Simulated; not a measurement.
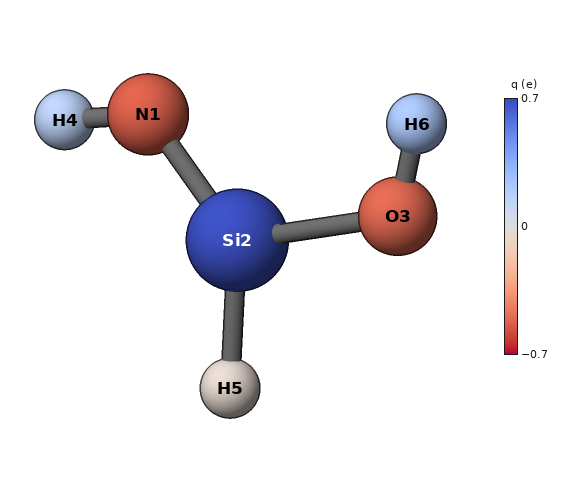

Atoms are coloured by their Mulliken charges. Geometry: moved along internal coordinates away from the minimum. Properties computed with RKS r2SCAN-D4/def2-TZVPP.

### Which atom carries the highest charge (most positive or least negative)?

Si2 (0.68 e).

### And the lowest?

N1 (−0.52 e).

List the Mulliken charges.

```tsv
atom	value (e)
N1	−0.52
Si2	0.68
O3	−0.50
H4	0.16
H5	−0.05
H6	0.22
```

Mulliken values depend strongly on the basis set and can even reverse the polarity of a bond.

Cost: the r2SCAN-D4/def2-TZVPP run behind this (6 atoms in its input) took 2.6 s of wall time on 2 threads (processor not recorded). The program was a development build.
